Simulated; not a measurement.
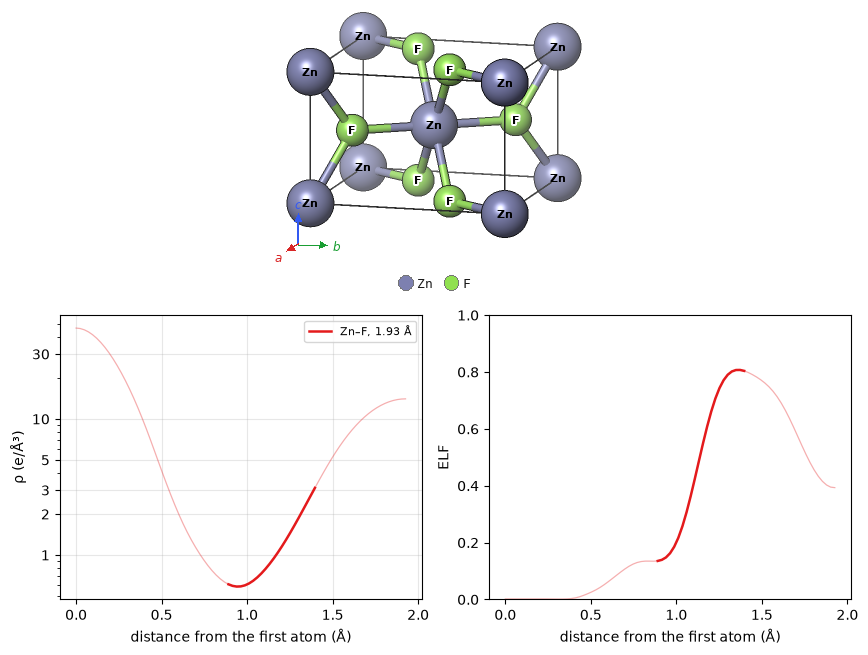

The picture shows: ZnF$_{2}$. Valence electron density and electron localisation function along straight lines between neighbouring atoms. Thin, pale parts lie inside the atomic spheres. The structure is drawn too.

Space group Pnnm; a generated structure, not necessarily the stable one; computed pressure about 15 GPa in this cell.

These are results of DFT LDA, scalar-relativistic, plane waves, PAW, not measurements.

Core electrons are frozen (PAW), and the valence fields are smoothed inside the atomic spheres.

Input file:

```
crystal:
  lattice:
    - [4.3503178272, 0.0, 0.0]
    - [0.0, 4.5751380753, 0.0]
    - [0.0, 0.0, 3.0227247588]
  atoms:
    - { symbol: Zn, position: [0.0, 0.0, 0.0] }
    - { symbol: Zn, position: [0.5, 0.5, 0.5] }
    - { symbol: F, position: [0.256774909, 0.3462008646, 0.0] }
    - { symbol: F, position: [0.743225091, 0.6537991354, 0.0] }
    - { symbol: F, position: [0.756774909, 0.1537991354, 0.5] }
    - { symbol: F, position: [0.243225091, 0.8462008646, 0.5] }
scf:
  occupations: { method: fixed }
output:
  forces: true
  stress: true
  eigenvalues: true
  write_density: true
  write_potential: true
  elf: true
  volumetric_format: npy
hamiltonian:
  xc: lda
basis:
  ecutwfc: 560
kpoints:
  mp_grid: { grid: [6, 6, 9] }
relax:
  f_tol: 0.002
  max_steps: 60
  cell: { stress_tol: 0.02, p_target: 15 }
```

Command:

```sh
dft run input.yaml --threads 3 --pin off --max-ram 8192MiB --backend cpu --events-out ev --progress --plain --runs-dir out
```

Below, planes, directions and counts refer to the conventional cell (a = 4.32 Å, b = 4.53 Å, c = 3.00 Å, α = 90.00°, β = 90.00°, γ = 90.00°).

The fields are those of the relaxed geometry.

What can be read from the curves?

Answer. Zn–F (1.93 Å): ρ at the midpoint is about 0.59 e/Å³; the ELF peaks at about 0.80 in the valence shell of F, 0.6 Å from its nucleus, and is about 0.15 at the midpoint (no shared electron pair shows on this line).

Time and hardware: the LDA cell relaxation behind this (6 atoms in its input) took 35 s of wall time on 3 threads of Arm Neoverse V2, with a peak memory of 0.49 GiB. The host was shared with other jobs. The program was a development build.
